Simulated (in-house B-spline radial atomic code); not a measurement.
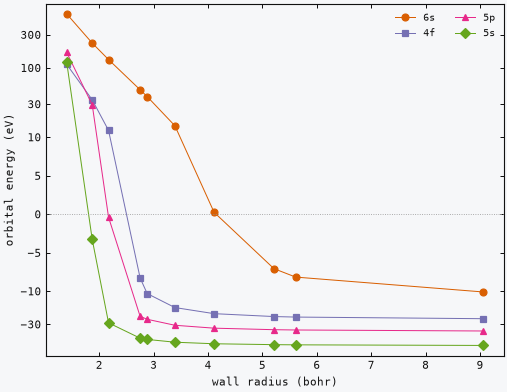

The erbium ion Er⁺ in the configuration [Xe] 4f12 6s1. It is put inside a hard spherical wall of varying radius. Method: non-relativistic Hartree-Fock, average of configuration, point nucleus, hard spherical wall, basis-set limit; computed with an in-house B-spline radial code. The runs are spin-unpolarised. The plot shows the outer orbital energies, on a scale that is linear within ±10 eV and logarithmic beyond.

> Describe the level shifts under confinement.

The levels rise as the wall closes in: 6s goes from −10.3 eV at 9.06 bohr to 597.2 eV at 1.4 bohr and passes zero between 5.21 and 4.11 bohr. On compression 4f drops below 5p between 1.87 and 1.4 bohr and 4f drops below 5s between 1.87 and 1.4 bohr; in each crossing pair the level of higher l rises less. The fastest to rise is 6s (by 607.5 eV), the slowest 4f (by 137.0 eV): the wall presses hardest on the most extended orbitals.

Timing: 10 timed runs behind this took 0.16 to 0.21 s of wall time each (median 0.19 s), on one thread (processor not recorded).
